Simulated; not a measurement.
# Run report: K₈Nb₈MgO₂₄, single-point calculation

- system: K₈Nb₈MgO₂₄ (defect cell, 41 atoms in the cell)
- method: DFT, r2SCAN, PAW, plane waves

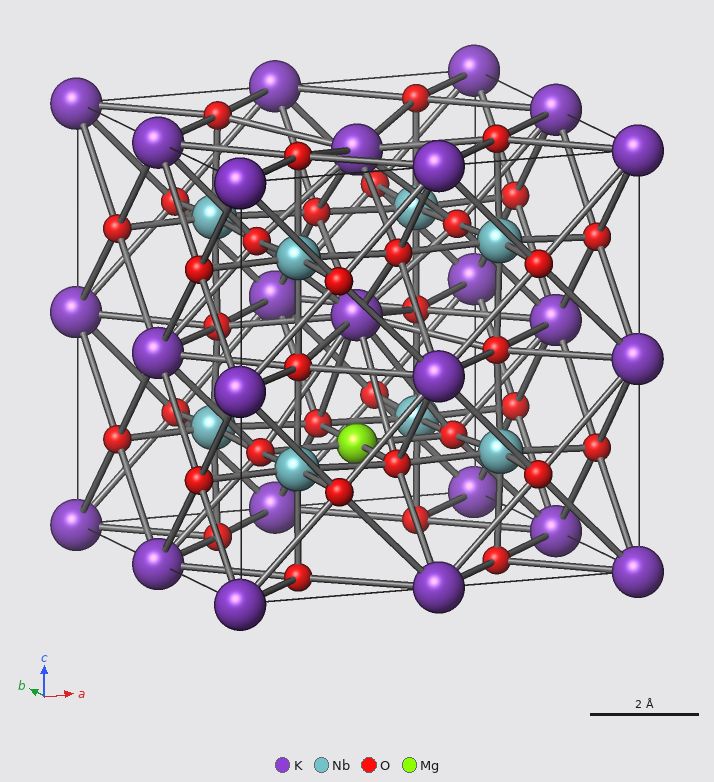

**Figure 1.** The structure as given in the input (ball-and-stick view of the cell of the calculation, seen slightly off an axis).

**Results in brief**

- outcome: converged
- electrons treated: 330
- free energy: −64468.0943 eV
- Fermi energy: 11.566 eV
- largest force (length of the vector): 0.189 eV/Å
- hardware: 8 threads of Arm Neoverse-V1, 14 GiB of memory available, shared host
- wall time: 20 s (CPU time 2.4 min)
- peak memory: 1.8 GiB

**Remarks**

The k-point mesh is coarse for a cell of this size, so the results may not be converged.

**The input**
```yaml
crystal:
  lattice:
    - [7.972960, 0.000000, 0.000000]
    - [0.000000, 7.972960, 0.000000]
    - [0.000000, 0.000000, 7.972960]
  atoms:
    - { symbol: K, position: [0.994677, 0.994842, 0.998888] }
    - { symbol: K, position: [0.993703, 0.993854, 0.504408] }
    - { symbol: K, position: [0.994388, 0.494314, 0.001055] }
    - { symbol: K, position: [0.993689, 0.493763, 0.502267] }
    - { symbol: K, position: [0.494147, 0.994564, 0.001055] }
    - { symbol: K, position: [0.493641, 0.993871, 0.502285] }
    - { symbol: K, position: [0.494338, 0.494656, 0.945596] }
    - { symbol: K, position: [0.493077, 0.493313, 0.552981] }
    - { symbol: Nb, position: [0.237809, 0.237849, 0.256367] }
    - { symbol: Nb, position: [0.242525, 0.242850, 0.756445] }
    - { symbol: Nb, position: [0.237996, 0.750201, 0.257953] }
    - { symbol: Nb, position: [0.239871, 0.748231, 0.757754] }
    - { symbol: Nb, position: [0.750203, 0.238125, 0.257977] }
    - { symbol: Nb, position: [0.747920, 0.239993, 0.757798] }
    - { symbol: Nb, position: [0.750610, 0.750774, 0.240590] }
    - { symbol: Nb, position: [0.745458, 0.745585, 0.740772] }
    - { symbol: O, position: [0.242971, 0.243072, 0.997529] }
    - { symbol: O, position: [0.243395, 0.243400, 0.496683] }
    - { symbol: O, position: [0.246604, 0.743160, 0.998760] }
    - { symbol: O, position: [0.245943, 0.742876, 0.498145] }
    - { symbol: O, position: [0.743373, 0.246432, 0.998798] }
    - { symbol: O, position: [0.742949, 0.245924, 0.498166] }
    - { symbol: O, position: [0.747655, 0.747758, 0.999728] }
    - { symbol: O, position: [0.747206, 0.747229, 0.498952] }
    - { symbol: O, position: [0.993843, 0.244021, 0.246813] }
    - { symbol: O, position: [0.993764, 0.242905, 0.747413] }
    - { symbol: O, position: [0.994881, 0.744470, 0.249726] }
    - { symbol: O, position: [0.995153, 0.746035, 0.749506] }
    - { symbol: O, position: [0.493952, 0.251452, 0.246037] }
    - { symbol: O, position: [0.493673, 0.241881, 0.748414] }
    - { symbol: O, position: [0.495120, 0.736425, 0.249817] }
    - { symbol: O, position: [0.495629, 0.746613, 0.749599] }
    - { symbol: O, position: [0.243932, 0.993848, 0.246735] }
    - { symbol: O, position: [0.242693, 0.993874, 0.747425] }
    - { symbol: O, position: [0.251316, 0.494009, 0.246079] }
    - { symbol: O, position: [0.241695, 0.493746, 0.748293] }
    - { symbol: O, position: [0.744324, 0.994969, 0.249784] }
    - { symbol: O, position: [0.745877, 0.995246, 0.749439] }
    - { symbol: O, position: [0.736324, 0.495177, 0.249796] }
    - { symbol: O, position: [0.746339, 0.495711, 0.749664] }
    - { symbol: Mg, position: [0.493903, 0.493980, 0.247956] }
  symmetry: { detect: false }
kpoints:
  mp_grid: { grid: [1, 1, 1], shift: [0.25, 0.25, 0.25] }
hamiltonian:
  xc: r2scan
scf:
  occupations: { method: fermi_dirac, width: 0.01 }
output:
  forces: true
  eigenvalues: true
  populations: true
  eigenstates: { kpoints: [[0.25, 0.25, 0.25]], e_range: [-6.0, 6.0], localisation: true }
```

Run as:
```bash
dft run in.yaml --threads 8 --pin off --max-ram 13300MiB --runs-dir r --events-out ev --progress --plain
```

**What the program printed**
```
Pseudopotentials: kind: paw
Functional definition: r2SCAN
  parameter k0 = 0.174
  parameter k1 = 0.065
  parameter a1 = 4.9479
  exchange = r2scan_x(k0 = k0, k1 = k1, a1 = a1)
  correlation = r2scan_c
Crystal: 41 atoms, lattice volume = 506.826 Å³
Basis set: ecut = 500 eV, 12965 PW (Γ), exchange–correlation on 240×240×240 points (64 copies of the dense FFT grid, shifted against one another)
Bands: 206, of which v1, the nominal top of the filled ones, is band 165 counted from 1 (164 counted from 0)
Symmetry: 1 space group operations
k-points: 1
Non-local potential: K, projectors of the file, l = 0: 3, l = 1: 2, l = 2: 2
Non-local potential: Nb, projectors of the file, l = 0: 3, l = 1: 2, l = 2: 2, l = 3: 1
Non-local potential: O, projectors of the file, l = 0: 2, l = 1: 2, l = 2: 1
Non-local potential: Mg, projectors of the file, l = 0: 3, l = 1: 2, l = 2: 1
PAW form: soft (Blöchl's): semilocal exchange-correlation on the pseudo side does not see the compensation charge
PAW frozen core: K, regenerated for the run's functional (the file was generated under x = pbe(κ = 0.804, μ = 0.2195149727645171), c = pbe(β = 0.06672455060314922))
PAW frozen core: Nb, regenerated for the run's functional (the file was generated under x = pbe(κ = 0.804, μ = 0.2195149727645171), c = pbe(β = 0.06672455060314922))
PAW frozen core: O, regenerated for the run's functional (the file was generated under x = pbe(κ = 0.804, μ = 0.2195149727645171), c = pbe(β = 0.06672455060314922))
PAW frozen core: Mg, regenerated for the run's functional (the file was generated under x = pbe(κ = 0.804, μ = 0.2195149727645171), c = pbe(β = 0.06672455060314922))
PAW one-centre angular grid: K, 302 points (default); XC on 160 Gauss nodes
PAW one-centre angular grid: Nb, 590 points (default); XC on 160 Gauss nodes
PAW one-centre angular grid: O, 302 points (default); XC on 160 Gauss nodes
PAW one-centre angular grid: Mg, 302 points (default); XC on 224 Gauss nodes
Initial density: superposition of atomic densities (neutral atoms: chi_scale 0, normalization atom), corrected by the library's trained network
Initial wavefunctions: pseudopotential atomic-orbital guess
Functional: x = r2scan, c = r2scan; τ floored in thin density (d = 2e-4 eV/Å³)
SCF iter   1: F=—  HF=-64467.839036 eV  |F-HF|=—  |Δ(HF+E_count)|=         —  Δρ=1.71e-2  dr2=2.71e0  dr2_τ=2.19e0  ethr=1.77e-3  ⟨swp⟩=6.0  Hψ=811  notcnv=0  defer=3
preconditioner: auto → Resta (q_TF=auto, 2.540 Å⁻¹)  ε∞=4.6  [insulator: Δε(μ)=0.283 eV  Ē_g=13.616 eV  σ=0.010 eV  W_gap=1.00  n_scr=146 (ndim 8)  ℏωp=25.7 eV  f_vac=0.016  D(μ)=0.00/eV (n_scr^D=0)  ε∞_Penn≈4.6]
SCF iter   2: F=—  HF=-64468.434549 eV  |F-HF|=—  |Δ(HF+E_count)|=   5.96e-1  Δρ=1.99e-2  dr2=6.50e0  dr2_τ=3.92e-1  ethr=8.20e-4  ⟨swp⟩=3.0  Hψ=399  notcnv=0  defer=32  recentre
SCF iter   3: F=—  HF=-64468.244379 eV  |F-HF|=—  |Δ(HF+E_count)|=   1.90e-1  Δρ=1.17e-2  dr2=1.58e0  dr2_τ=3.91e-2  ethr=8.20e-4  ⟨swp⟩=3.0  Hψ=494  notcnv=0  defer=31
SCF iter   4: F=—  HF=-64468.096854 eV  |F-HF|=—  |Δ(HF+E_count)|=   1.48e-1  Δρ=3.99e-3  dr2=5.08e-2  dr2_τ=3.52e-3  ethr=4.80e-4  ⟨swp⟩=5.0  Hψ=442  notcnv=0  defer=24
SCF iter   5: F=—  HF=-64468.096120 eV  |F-HF|=—  |Δ(HF+E_count)|=   7.34e-4  Δρ=2.54e-3  dr2=8.99e-2  dr2_τ=3.65e-3  ethr=1.54e-5  ⟨swp⟩=2.0  Hψ=336  notcnv=0  defer=24
SCF iter   6: F=—  HF=-64468.096802 eV  |F-HF|=—  |Δ(HF+E_count)|=   6.82e-4  Δρ=2.01e-3  dr2=6.86e-2  dr2_τ=1.96e-3  ethr=1.54e-5  ⟨swp⟩=2.0  Hψ=198  notcnv=0  defer=24
SCF iter   7: F=—  HF=-64468.094902 eV  |F-HF|=—  |Δ(HF+E_count)|=   1.90e-3  Δρ=4.57e-4  dr2=3.21e-3  dr2_τ=1.21e-4  ethr=1.54e-5  ⟨swp⟩=1.0  Hψ=182  notcnv=0  defer=24
SCF iter   8: F=—  HF=-64468.094947 eV  |F-HF|=—  |Δ(HF+E_count)|=   4.52e-5  Δρ=2.45e-4  dr2=6.82e-4  dr2_τ=4.75e-5  ethr=9.72e-7  ⟨swp⟩=2.0  Hψ=273  notcnv=0  defer=24
SCF iter   9: F=—  HF=-64468.094920 eV  |F-HF|=—  |Δ(HF+E_count)|=   2.64e-5  Δρ=1.71e-4  dr2=3.85e-4  dr2_τ=3.62e-6  ethr=2.07e-7  ⟨swp⟩=2.0  Hψ=183  notcnv=0  defer=24
SCF iter  10: F=—  HF=-64468.094929 eV  |F-HF|=—  |Δ(HF+E_count)|=   8.78e-6  Δρ=2.85e-5  dr2=5.19e-6  dr2_τ=1.17e-6  ethr=1.17e-7  ⟨swp⟩=1.0  Hψ=182  notcnv=0  defer=24
SCF iter  11: F=—  HF=-64468.094328 eV  |F-HF|=—  |Δ(HF+E_count)|=   6.01e-4  Δρ=1.83e-5  dr2=4.68e-6  dr2_τ=2.23e-7  ethr=1.57e-9  ⟨swp⟩=2.0  Hψ=303  notcnv=0  defer=24
SCF iter  12: F=-64468.094328 eV  HF=-64468.094328 eV  |F-HF|=3.22e-8  |Δ(HF+E_count)|=   9.64e-8  Δρ=4.00e-6  dr2=8.62e-8  dr2_τ=1.92e-8  ethr=3.03e-11  ⟨swp⟩=11.0  Hψ=1034  notcnv=0
SCF 1 converged in 12 iterations: F = -64468.094328 eV  dr2 = 8.62e-8
  greatest PAW one-centre occupation: 1.001 electrons in one spin orbital (limit 2), on the Nb atom at site 15 (counted from 0), in its partial waves of l = 0
```

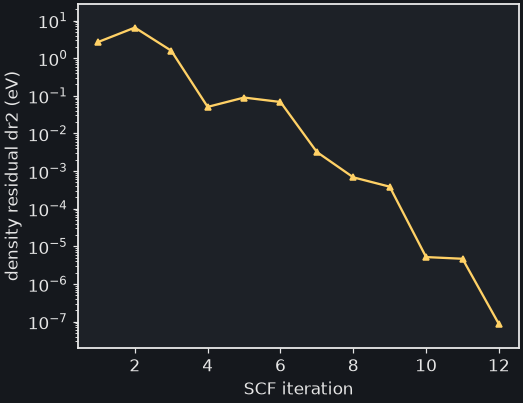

**Figure 2.** Convergence of the self-consistent field: density residual dr2 against the SCF iteration. The residual comes down, with one marked jump up, by a factor of about 2.5, at step 2.

```
NSCF: frozen V_eff on 1 k-points
SCF converged after 12 iterations
Free energy (F): -64468.094328 eV
Harris-Foulkes:  -64468.094328 eV  (|F-HF|=3.22e-8)
Internal energy: -64468.093248 eV  (E = F + TS)
E sigma→0 (E₀):  -64468.093788 eV
Entropy (-TS):   -0.001081 eV (-0.026 meV/atom)
Fermi energy:    11.566426 eV
--- Per-component energies (eV) ---
  E_band       = -2182.370970
  E_kinetic    = 9538.647816
  E_local      = -20357.657949  (includes V_loc(G=0)·N_el)
  E_nonlocal   = 2245.789130
  E_hartree    = 6996.319818
  E_xc         = -4247.324437
  E_vxc        = -5995.722984  (∫ρ·V_xc dr)
  E_paw        = -35147.376179  (= ΣΔE_a)
  E_vpaw       = -1977.039445  (= ΣTr[D̂ρ^β])
  E_aug_tail   = 0.024686  (compensation charges beyond the density's cutoff)
  E_vtau       = 370.945493  (kinetic-family band-sum trace: ∫τ·v_τ [+ j·A + Jᵃ·Aᵃ] dr)
  E_ewald      = -23492.614417
  E_core_change = -3.901716  (= ΣΔE_core)
  E_smearing   = -0.001081  (= −TS)
  E_closure    = -0.000000  (closes the sum)
  Σ components = -64468.094328   (vs F -64468.094328, Δ=0.00e0)
--- Forces (eV/Å), atoms counted from 1 ---
  atom   1  K      0.00287437     0.00113885     0.00827218
  atom   2  K      0.00634944     0.00510503    -0.02165256
  atom   3  K      0.00108523     0.00302417     0.00444187
  atom   4  K      0.00410758     0.00305116    -0.02379443
  atom   5  K      0.00422179     0.00002794     0.00447721
  atom   6  K      0.00328415     0.00290890    -0.02435597
  atom   7  K      0.01255996     0.00899945     0.17744349
  atom   8  K      0.00893357     0.00553670    -0.18885653
  atom   9  Nb    -0.07457719    -0.07527763     0.03047087
  atom  10  Nb    -0.03521039    -0.03617059     0.03392268
  atom  11  Nb    -0.06712063     0.08012172     0.01662918
  atom  12  Nb    -0.03479278     0.04204849     0.02602948
  atom  13  Nb     0.07282542    -0.06717070     0.01849850
  atom  14  Nb     0.04502414    -0.03550718     0.02400378
  atom  15  Nb     0.08047955     0.07620344    -0.04853100
  atom  16  Nb     0.03821557     0.04114839    -0.04218469
  atom  17  O      0.00367442     0.00429361    -0.06525869
  atom  18  O     -0.00208353    -0.00204375     0.01311577
  atom  19  O     -0.00884161    -0.00938274    -0.06257514
  atom  20  O     -0.00932746    -0.01694030     0.01056207
  atom  21  O     -0.01883807    -0.00048410    -0.06190111
  atom  22  O     -0.02368349    -0.00419102     0.00902274
  atom  23  O     -0.03914323    -0.03836750     0.01625333
  atom  24  O     -0.04370341    -0.04349373     0.09162644
  atom  25  O     -0.00975856     0.01894195     0.00316867
  atom  26  O     -0.00926834     0.00650126     0.00586192
  atom  27  O     -0.00170725     0.00690553     0.01206652
  atom  28  O      0.01054040     0.00092110     0.00489252
  atom  29  O     -0.00589701     0.16387047     0.00223844
  atom  30  O     -0.01157218    -0.01873617    -0.00750835
  atom  31  O     -0.00323506    -0.13584853     0.00713088
  atom  32  O      0.00447741     0.03188897    -0.01126892
  atom  33  O      0.02045463    -0.00586456     0.00446425
  atom  34  O      0.00897788    -0.00958289     0.00597501
  atom  35  O      0.16919341    -0.00969113     0.00265780
  atom  36  O     -0.01719062    -0.01089907    -0.00534391
  atom  37  O      0.00974272    -0.00106389     0.01165097
  atom  38  O      0.00398022     0.01063644     0.00617718
  atom  39  O     -0.13185537     0.00012931     0.00637987
  atom  40  O      0.03711592     0.00624160    -0.01163332
  atom  41  Mg    -0.00025171     0.00113643     0.01695855
  max |Σ_I F_I| component: 4.72e-4 eV/Å
--- Band table (eV) ---
  k-point 0: bands = ["-67.9462", "-47.5948", "-47.5857", "-47.5853", "-47.5797", "-47.4259", "-47.4068", "-47.4022", "-47.4015", "-33.2860", "-32.9817", "-32.9763", "-23.1267", "-23.1147", "-23.1140", "-23.1118", "-23.0895", "-23.0846", "-23.0598", "-23.0554", "-22.9883", "-22.9692", "-22.9656", "-22.9650", "-22.9602", "-22.9579", "-22.9523", "-22.9380", "-22.9338", "-22.9334", "-22.9019", "-22.8946", "-22.8203", "-22.8158", "-22.7719", "-22.7623", "-20.8195", "-20.7228", "-19.8160", "-19.8023",
      "-19.7405", "-19.7382", "-19.7245", "-19.7241", "-9.7480", "-9.5203", "-9.5116", "-9.3604", "-9.3091", "-9.2542", "-9.2513", "-9.1318", "-9.0334", "-9.0125", "-9.0063", "-8.9824", "-8.6907", "-8.6388", "-8.6027", "-8.5934", "-8.3717", "-8.3341", "-8.3309", "-8.3061", "-8.2999", "-8.2901", "-8.2837", "-8.2645", "-4.1252", "-3.7137", "-3.4781", "-3.4708", "-3.3837", "-3.3677", "-2.7423", "-2.7124", "-2.6513", "-2.6307", "-2.6242", "-2.6064",
      "-2.5946", "-2.5713", "-2.5637", "-2.5551", "-2.5418", "-2.5208", "-2.5129", "-2.5075", "-2.4999", "-2.4991", "-2.4781", "-2.4538", "3.5028", "3.5115", "3.5988", "3.6285", "3.6971", "3.7788", "3.8443", "3.8723", "3.9673", "4.1011", "4.1495", "4.1700", "4.3598", "4.4726", "4.4823", "4.6813", "4.8278", "4.8307", "4.9257", "5.0040", "5.2818", "5.4166", "5.4712", "5.4719", "5.5468", "5.5604", "5.5878", "5.6783",
      "5.7066", "5.7362", "5.7518", "5.8721", "5.9725", "5.9754", "6.0559", "6.0665", "6.1200", "6.1411", "6.1855", "6.3910", "6.5624", "6.5699", "6.6096", "6.6652", "6.7442", "6.7580", "6.9163", "6.9801", "6.9899", "7.1213", "7.1751", "7.2562", "7.3128", "7.3218", "7.3642", "7.3814", "7.4071", "7.4336", "7.4728", "7.5280", "7.5416", "7.5488", "7.5678", "7.5935", "7.6007", "7.6253", "7.8039", "8.2489",
      "8.3012", "8.3072", "8.3132", "8.3650", "11.5117", "11.6212", "11.6879", "11.7416", "11.7700", "11.8031", "13.0859", "13.0999", "13.1951", "13.1993", "13.2239", "13.2420", "13.2683", "13.2992", "13.3042", "13.3274", "13.3331", "13.3997", "14.0463", "14.1126", "14.1800", "14.1817", "14.2290", "14.2660", "15.7641", "15.8066", "15.8487", "15.8558", "15.9236", "16.0527", "16.7287", "16.7645", "16.8189", "16.9497", "17.4342", "17.6286",
      "17.6424", "17.7556", "17.8525", "17.9774", "18.2767", "18.2778"]
--- Löwdin populations: 41 sites ---
  site symbol       q [e]
     0      K      8.1814
     1      K      8.1808
     2      K      8.1848
     3      K      8.1848
     4      K      8.1848
     5      K      8.1848
     6      K      8.1655
     7      K      8.1662
     8     Nb     11.5361
     9     Nb     11.4666
    10     Nb     11.5388
    11     Nb     11.4660
    12     Nb     11.5389
    13     Nb     11.4659
    14     Nb     11.5308
    15     Nb     11.4633
    16      O      6.7397
    17      O      6.7405
    18      O      6.7413
    19      O      6.7397
    20      O      6.7411
    21      O      6.7397
    22      O      6.7389
    23      O      6.7416
    24      O      6.6947
    25      O      6.7275
    26      O      6.6917
    27      O      6.7245
    28      O      6.9075
    29      O      6.7975
    30      O      6.9087
    31      O      6.7974
    32      O      6.6949
    33      O      6.7275
    34      O      6.9072
    35      O      6.7974
    36      O      6.6916
    37      O      6.7244
    38      O      6.9089
    39      O      6.7975
    40     Mg      8.3519
  spilling = 0.005415 (of n_electrons = 330.000000)
```

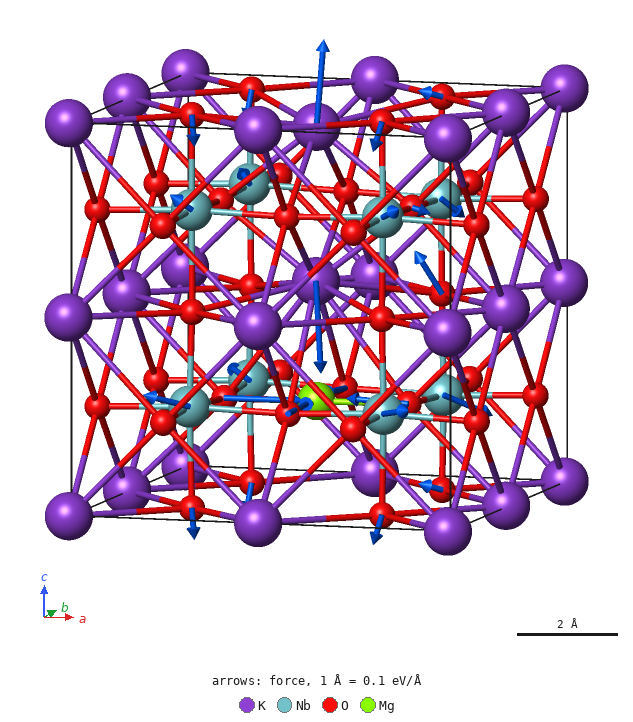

**Figure 3.** Forces on the atoms as blue arrows (ball-and-stick view of the cell of the calculation, seen slightly off an axis); the smallest are left out. The largest act on K8 (0.19 eV/Å); K7 (0.18 eV/Å); O35 (0.17 eV/Å); O29 (0.16 eV/Å), among others. Atoms are counted from 1 in the order of the input and aren't labelled in the picture. 
